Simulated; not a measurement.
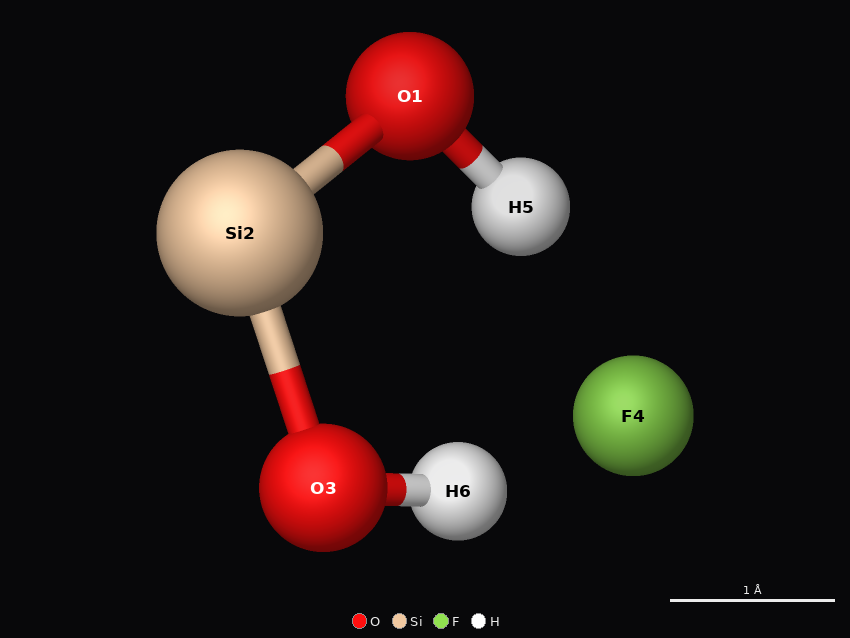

The atoms are numbered. The species has charge −1 and is a spin singlet. Computed geometry: PBE0-D4/def2-TZVPD optimisation. No frequency run is at hand to confirm it as a minimum.

Estimate the angles O1–Si2–O3, Si2–O1–H5.

| angle | degrees |
| --- | --- |
| O1–Si2–O3 | 104.6 |
| Si2–O1–H5 | 107.6 |

Timing: the PBE0-D4/def2-TZVPD run behind this (6 atoms in its input) took 30 s on 2 threads of Arm Neoverse V2. The host was shared, so the time is rough. The program was a development build.
